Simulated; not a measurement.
# HBrF (doublet): inputs that go wrong at distance Br1–H2 along a hydrogen transfer = 1.321 Å

1 input is run for HBrF (doublet) as typed; the log has to tell whether the result can be used and what must change.

Computed with an electronic-structure code, Gaussian basis. Level: the settings change from run to run.

**1. What is computed**

The geometry derives from fragments relaxed apart (PBE0/def2-TZVP) and kept rigid, so it is no stationary point. A hydrogen atom is moved between rigid fragments. No spin-orbit coupling is included. The filled d shell of Br counts as core when cores are frozen.

3 atoms, charge 0, spin multiplicity 2.

Atoms are counted from 1 here; the program's logs count them from 0.

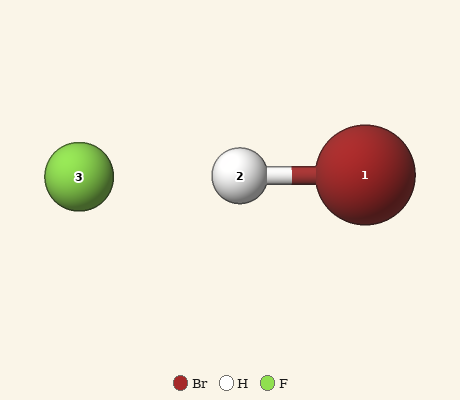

The geometry (bromine red, hydrogen white, fluorine green); atoms are numbered from 1 in the order of the file.

Geometry (Å):

```xyz
3
BrFH
Br    0.00000    0.00000   -1.44467
H     0.00000    0.00000   -0.12367
F     0.00000    0.00000    1.56833
```

**2. Attempt 1**

The input, in.yaml:

```yaml
crystal:
  periodic: [false, false, false]
  atoms:
    - {symbol: Br, position_ang: [0.000000, 0.000000, -1.444667]}
    - {symbol: H, position_ang: [0.000000, 0.000000, -0.123667]}
    - {symbol: F, position_ang: [0.000000, 0.000000, 1.568333]}
basis:
  gaussian: {orbitals: "6-31G*"}
magnetization: {spin_polarized: false, initial_magnetization: 1}
correlation: {method: fic_mrcisd_q, electrons: all, active_space: {window: {electrons: 3, orbitals: 3}, places: [1, 2]}}
accuracy: high
scf: {lower_state_search: full}
```

Started as:

```sh
$ dft run in.yaml --threads 1 --pin off --events-out ev --progress --plain --max-ram 2393MiB
```

Output:

```text
Error: invalid value for `correlation.active_space`: name one of window, places and ras
```

It took 0.03 s on 1 thread of Intel Xeon Platinum 8259CL at 2.50GHz, shared host.

**Diagnosis.** The run was refused. The active space is defined twice. Cure: keep one definition.

**3. Summary**

| attempt | level | ended | cause | time |
| --- | --- | --- | --- | --- |
| 1 | MRCISD+Q(3,3)/6-31G* | refused | the active space is defined twice | 0.03 s |

1 refused.
